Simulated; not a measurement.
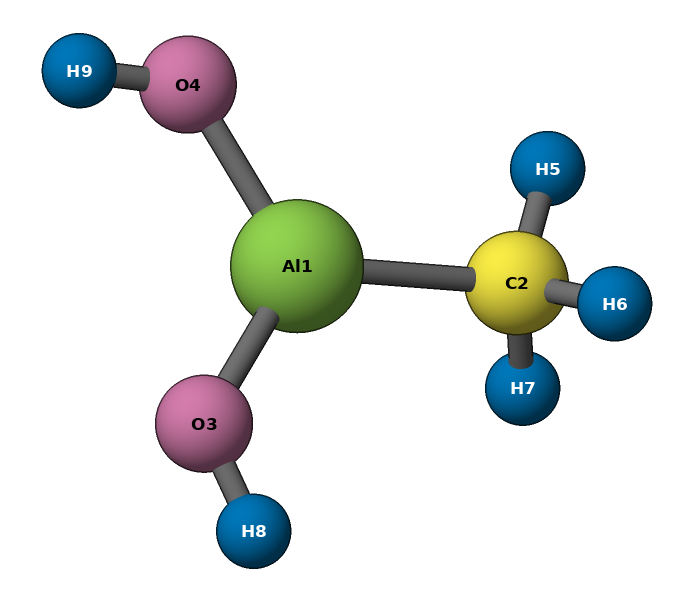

The questions are on Mulliken charges. The computed structure is the end point of a PBE0-D4/def2-TZVP optimisation. Level of theory: RKS PBE0-D4/def2-TZVP.

**Which atom carries the highest charge (most positive or least negative)?**

Al1 (0.67 e).

**And the lowest?**

C2 (−0.63 e).

Give the Mulliken charges atom by atom.

```csv
atom,value (e)
Al1,0.67
C2,−0.63
O3,−0.56
O4,−0.55
H5,0.16
H6,0.14
H7,0.14
H8,0.31
H9,0.32
```

Mulliken values depend strongly on the basis set and can even reverse the polarity of a bond.

Time and hardware: a run of the PBE0-D4/def2-TZVP vibrational analysis behind this (9 atoms in its input) needed 67 s of wall time on 4 threads of Arm Neoverse V1. The host was shared, and the program was a development build.
